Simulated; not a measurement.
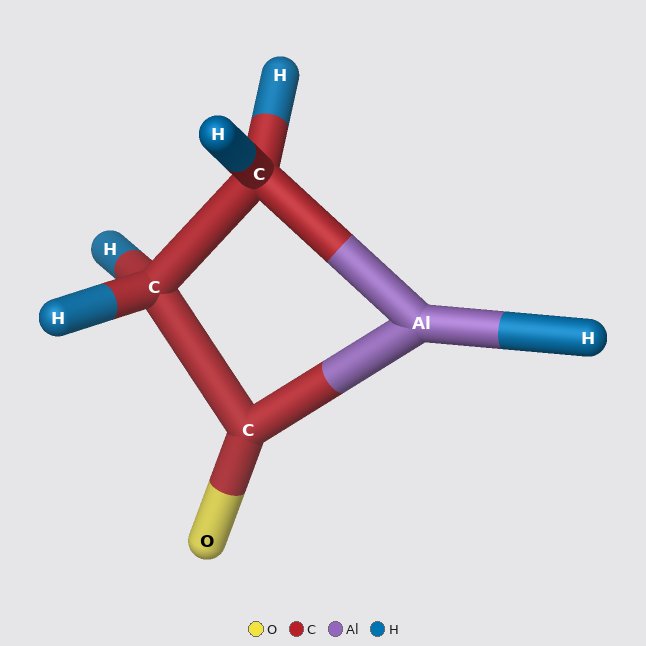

The structure as it stands in the input.

Input:

```yaml
crystal:
  periodic: [false, false, false]
  atoms:
    - {symbol: O, position_ang: [1.365890, -1.682992, -1.366759]}
    - {symbol: C, position_ang: [0.724278, -0.795705, -0.887925]}
    - {symbol: C, position_ang: [0.294836, -0.682177, 0.602216]}
    - {symbol: C, position_ang: [-0.570135, 0.590966, 0.696838]}
    - {symbol: Al, position_ang: [-0.268981, 0.966359, -1.217417]}
    - {symbol: H, position_ang: [-0.228471, -1.601240, 0.885647]}
    - {symbol: H, position_ang: [1.207212, -0.631148, 1.206570]}
    - {symbol: H, position_ang: [-1.606520, 0.384689, 0.973349]}
    - {symbol: H, position_ang: [-0.191989, 1.324206, 1.411128]}
    - {symbol: H, position_ang: [-0.643121, 2.075939, -2.300647]}
basis:
  gaussian: {orbitals: "6-31G*"}
hamiltonian: {xc: {name: BLYP}, dispersion: d4}
md: {timestep: 2 fs, n_steps: 50, ensemble: nvt_langevin, temperature: 500, initial_velocities: maxwell_boltzmann, friction: 0.01, seed: 322}
```

Command:

```sh
dft run in.yaml --threads 2 --pin off --events-out ev --progress --plain --max-ram 4352MiB
```

Result (its end):

```
mean field -11832.09602017 eV, -434.8215086585 hartree, gradient 1.7e-5 eV, S^2 0.000000; 1 other end points of the search recorded, 0 dependent functions left out
the calculation of the forces begins
reference -11832.09634724 eV, -434.8215206781 hartree; 22, 22 occupied and 67, 67 virtual orbitals, 1052 factors
md step    50: t =   100.00 fs  T =   291.1 K  F+E_penalty+E_count = -11832.53933143 eV  E_kin = 0.376289 eV  (50 SCF iters, 5 dispersion substeps)
Total energy: -11832.53965851 eV, -434.8378120667 hartree
Atom 0 at     0.933090    -1.786080    -1.861458 Å, force    -0.769581     1.912435     1.117612 eV/Å
Atom 1 at     0.486604    -0.841967    -1.164634 Å, force     0.772253    -2.814894    -2.184715 eV/Å
Atom 2 at    -0.157408    -1.002990     0.207840 Å, force     0.996740    -1.706402     2.015275 eV/Å
Atom 3 at    -0.648504     0.392004     0.650030 Å, force    -0.022908     0.842696     2.018680 eV/Å
Atom 4 at     0.113100     1.135910    -1.031376 Å, force    -0.475498     1.677840    -0.107342 eV/Å
Atom 5 at    -0.771906    -1.942920     0.447821 Å, force    -0.009832     1.111848    -0.867366 eV/Å
Atom 6 at     0.773414    -1.345810     0.776018 Å, force    -0.420729     0.629691    -0.084131 eV/Å
Atom 7 at    -1.746609     0.398641     0.892803 Å, force     0.656731     0.158692    -0.317631 eV/Å
Atom 8 at    -0.117377     0.837715     1.625431 Å, force    -0.906753    -0.996994    -1.690302 eV/Å
Atom 9 at     0.054094     2.718196    -1.632218 Å, force     0.179577    -0.814913     0.099921 eV/Å
Dipole moment:    -0.126701     0.235522     0.342624 e Å
```

The run converged.

The run behind this (10 atoms in its input) took 1.8 min of wall time on 2 threads of Intel Xeon Platinum 8259CL. The host was shared, and the program was a development build.
